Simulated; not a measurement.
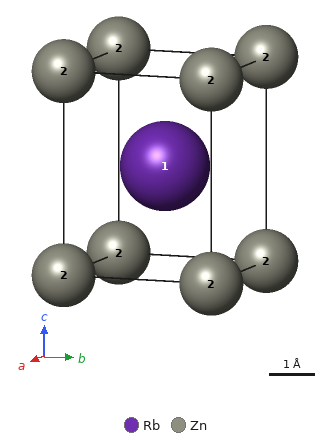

*The structure (spheres-only view of the cell of the calculation, seen slightly off an axis; atoms are numbered from 1 in the order of the input).*

**RbZn: single-point calculation**

- system: RbZn (P4/mmm, 2 atoms in the cell)
- method: DFT PBE, scalar-relativistic, plane waves, PAW, no spin polarisation

The structure was made by swapping elements on the sites of another compound; it need not be a known phase. It belongs to a series of runs on one base structure; here: CuAu (L1_0) type (P4/mmm, No. 123). Figures and captions count atoms from 1; the log counts them from 0 in places.

What the program printed:
```
Engine: dft, x86_64-unknown-linux-gnu
Pseudopotentials: kind: paw
Pseudopotential: Rb, paw, valence charge 9, recommended cutoff 420 eV (normal), Rb.paw
Pseudopotential: Zn, paw, valence charge 12, recommended cutoff 420 eV (normal), Zn.paw
Functional definition: PBE
  parameter kappa = 0.804
  parameter beta = 0.06672455060314922
  exchange = pbe_x(kappa = kappa, mu = beta*pi^2/3)
  correlation = pbe_c(beta = beta)
Crystal: 2 atoms, lattice volume = 57.684 Å³
Basis set: ecut = 420 eV, 1155 PW (Γ), exchange–correlation on 48×48×64 points (8 copies of the dense FFT grid, shifted against one another)
Bands: 15, of which v1, the nominal top of the filled ones, is band 11 counted from 1 (10 counted from 0)
Symmetry: 16 space group operations
Space group: P4/mmm (ITA 123), of the structure as read, at distance tolerance 3.9e-5 Å
k-points: 30 of 144
Non-local potential: Rb, projectors of the file, l = 0: 3, l = 1: 2, l = 2: 2
Non-local potential: Zn, projectors of the file, l = 0: 2, l = 1: 2, l = 2: 3, l = 3: 1
PAW form: soft (Blöchl's): semilocal exchange-correlation on the pseudo side does not see the compensation charge
PAW one-centre angular grid: Rb, 110 points (default); XC on 64 Gauss nodes
PAW one-centre angular grid: Zn, 590 points (default); XC on 64 Gauss nodes
Initial density: superposition of atomic densities (neutral atoms: chi_scale 0, normalization atom), corrected by the library's trained network
Initial wavefunctions: pseudopotential atomic-orbital guess
Functional: x = pbe(κ = 0.804, μ = 0.2195149727645171), c = pbe(β = 0.06672455060314922)
SCF iter   1: F=—  HF=-6585.462639 eV  |F-HF|=—  |Δ(HF+E_count)|=         —  Δρ=2.39e-3  dr2=7.31e-3  ethr=1.77e-3  ⟨swp⟩=6.2  Hψ=2593  notcnv=0
preconditioner: auto → Kerker (q_TF=auto, 2.305 Å⁻¹)  [metal: Δε(μ)=0.049 eV  Ē_g=11.513 eV  σ=0.100 eV  W_gap=0.27  n_scr=14 (ndim 8)  ℏωp=21.3 eV  f_vac=0.000  D(μ)=2.12/eV (n_scr^D=18)]
SCF iter   2: F=—  HF=-6585.462201 eV  |F-HF|=—  |Δ(HF+E_count)|=   4.38e-4  Δρ=1.69e-3  dr2=3.53e-3  ethr=3.48e-5  ⟨swp⟩=2.3  Hψ=959  notcnv=0
SCF iter   3: F=—  HF=-6585.461842 eV  |F-HF|=—  |Δ(HF+E_count)|=   3.59e-4  Δρ=1.48e-3  dr2=1.35e-3  ethr=1.68e-5  ⟨swp⟩=2.0  Hψ=595  notcnv=0  defer=2
SCF iter   4: F=—  HF=-6585.461369 eV  |F-HF|=—  |Δ(HF+E_count)|=   4.74e-4  Δρ=6.44e-4  dr2=1.55e-4  ethr=6.44e-6  ⟨swp⟩=2.0  Hψ=602  notcnv=0  defer=2
SCF iter   5: F=—  HF=-6585.461325 eV  |F-HF|=—  |Δ(HF+E_count)|=   4.40e-5  Δρ=2.71e-4  dr2=3.21e-5  ethr=7.37e-7  ⟨swp⟩=2.0  Hψ=596  notcnv=0  defer=2
SCF iter   6: F=—  HF=-6585.461332 eV  |F-HF|=—  |Δ(HF+E_count)|=   7.31e-6  Δρ=2.70e-5  dr2=7.42e-7  ethr=1.53e-7  ⟨swp⟩=2.0  Hψ=639  notcnv=0  defer=2
SCF iter   7: F=—  HF=-6585.461332 eV  |F-HF|=—  |Δ(HF+E_count)|=   3.53e-7  Δρ=2.47e-5  dr2=2.19e-7  ethr=3.53e-9  ⟨swp⟩=2.0  Hψ=737  notcnv=0  defer=2
SCF iter   8: F=-6585.461332 eV  HF=-6585.461332 eV  |F-HF|=9.95e-8  |Δ(HF+E_count)|=   9.19e-9  Δρ=1.49e-5  dr2=8.09e-8  ethr=4.76e-10  ⟨swp⟩=5.4  Hψ=1827  notcnv=0
SCF 1 converged in 8 iterations: F = -6585.461332 eV  dr2 = 8.09e-8
  greatest PAW one-centre occupation: 0.983 electrons in one spin orbital (limit 2), on the Zn atom at site 1 (counted from 0), in its partial waves of l = 2
SCF converged after 8 iterations
Free energy (F): -6585.461332 eV
Harris-Foulkes:  -6585.461332 eV  (|F-HF|=9.95e-8)
Internal energy: -6585.449690 eV  (E = F + TS)
E sigma→0 (E₀):  -6585.455511 eV
Entropy (-TS):   -0.011642 eV (-5.821 meV/atom)
Fermi energy:    7.353974 eV
--- Per-component energies (eV) ---
  E_band       = -58.600034
  E_kinetic    = 324.956468
  E_local      = -2395.928697  (includes V_loc(G=0)·N_el)
  E_nonlocal   = 784.476293
  E_hartree    = 922.636092
  E_xc         = -268.060959
  E_vxc        = -189.022806  (∫ρ·V_xc dr)
  E_paw        = -4442.586810  (= ΣΔE_a)
  E_vpaw       = -428.370019  (= ΣTr[D̂ρ^β])
  E_aug_tail   = -0.000364  (compensation charges beyond the density's cutoff)
  E_ewald      = -1510.941713
  E_smearing   = -0.011642  (= −TS)
  E_closure    = -0.000000  (closes the sum)
  Σ components = -6585.461332   (vs F -6585.461332, Δ=0.00e0)
--- Forces (eV/Å), atoms counted from 1 ---
  atom   1  Rb    -0.00000000     0.00000000     0.00000000
  atom   2  Zn     0.00000000     0.00000000     0.00000000
  max |Σ_I F_I| component: 1.57e-30 eV/Å
--- Stress (GPa, compression-positive) ---
        5.454490       0.000000       0.000000
        0.000000       5.454490       0.000000
        0.000000       0.000000       6.009069
  P = ⅓ Tr σ = 5.6393 GPa (56.393 kbar)
--- Band table (eV; the first three rows and the last of 30) ---
  k-point 0: bands = ["-20.9606", "-5.0662", "-4.6152", "-4.6152", "-0.1520", "-0.1265", "-0.0321", "-0.0321", "0.0640", "1.4860", "8.8532", "9.5422", "10.1244", "13.1781", "13.1781"]
  k-point 1: bands = ["-20.9573", "-5.2094", "-4.6134", "-4.6134", "-0.1334", "-0.1238", "-0.0221", "-0.0221", "0.0644", "2.0990", "6.8919", "10.2492", "11.2512", "12.2429", "12.2429"]
  k-point 2: bands = ["-20.9539", "-5.3422", "-4.6115", "-4.6115", "-0.1212", "-0.1148", "-0.0121", "-0.0121", "0.0649", "2.9998", "5.4558", "10.3915", "11.7275", "11.7275", "12.7064"]
  k-point 29: bands = ["-20.7364", "-5.5567", "-5.5567", "-4.8595", "-0.0534", "-0.0534", "-0.0319", "-0.0207", "0.1339", "6.0244", "6.7739", "7.0196", "7.0196", "13.0067", "14.6275"]
```

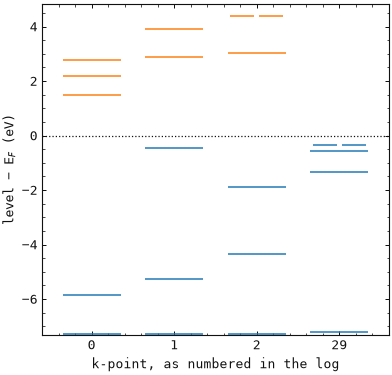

*Kohn–Sham levels near the Fermi level (dotted) at the few k-points that the log prints; levels within 0.02 eV of each other stand side by side.*

The system is metallic on the full mesh.

This output came from the following input.

The input:
```yaml
crystal:
  lattice:
    - [3.5306149778, 0.0, 0.0]
    - [0.0, 3.5306149778, 0.0]
    - [0.0, 0.0, 4.6276274887]
  atoms:
    - { symbol: Rb, position: [0.5, 0.5, 0.5] }
    - { symbol: Zn, position: [0.0, 0.0, 0.0] }
basis:
  ecutwfc: 420
kpoints:
  mp_grid: { grid: [6, 6, 4] }
hamiltonian:
  xc: pbe
scf:
  occupations: { method: gaussian, width: 0.1 }
  lower_state_search: "off"
output:
  forces: true
  stress: true
  eigenvalues: true
```

Launch command:
```bash
dft run input.yaml --threads 1 --pin off --max-ram 2560MiB --backend cpu --events-out ev --progress --plain --runs-dir out
```

Key numbers:

| quantity | value |
| --- | --- |
| outcome | converged |
| space group (tolerance 0.01 Å) | P4/mmm (123) |
| electrons treated | 21 |
| free energy | −6585.4613 eV |
| Fermi energy | 7.354 eV |
| gap on the k-point mesh | none (metallic) |
| pressure | 5.64 GPa |
| largest force (length of the vector) | under 0.001 eV/Å |
| hardware | 1 thread of Intel Xeon (Sapphire Rapids), 192 GiB of memory available, shared host |
| wall time | 1.7 s |
| peak memory | 0.34 GiB |

Remarks:

The cell is under a pressure of 5.6 GPa at this level, so it is not at its equilibrium volume.
